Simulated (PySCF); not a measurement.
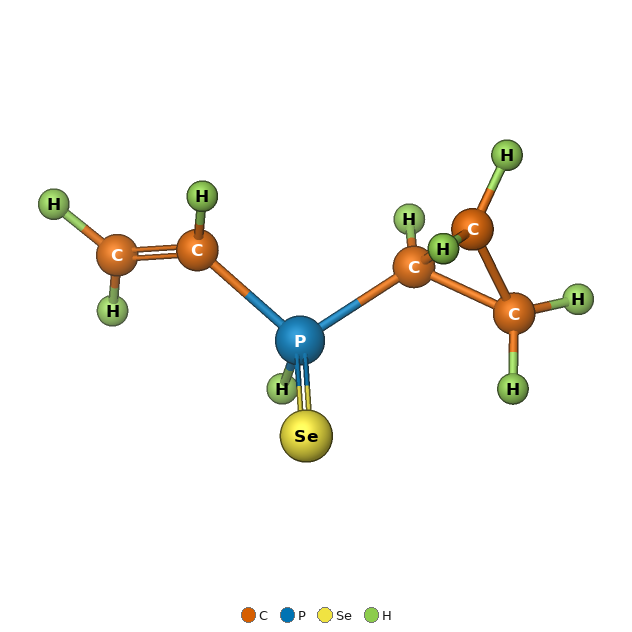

Computed geometry: GFN2-xTB optimisation. No frequency run is at hand to confirm it as a minimum. Method: ωB97X-D/def2-SVPD, gas phase (PySCF 2.14.0). Excitations: vertical, linear response.

> Give the dipole moment at this level.

4.64 D.

> What is the HOMO energy (Kohn–Sham orbital)?

−7.90 eV.

> Estimate the mean static polarisability.

112.5 bohr³.

> Give the brightest of the 8 lowest singlets at this level.

6.34 eV.

The geometry is semi-empirical. Around P, Se such bond lengths and angles can be off by a tenth of an ångström or more and by several degrees, and values that hang on the shape move with them.

The TDDFT wB97X-D/def2-SVPD run behind this (16 atoms in its input) took 43 s (wall time) on one thread of Intel Xeon 6975P-C, with a peak memory of 1 GiB. The host was shared with other jobs.
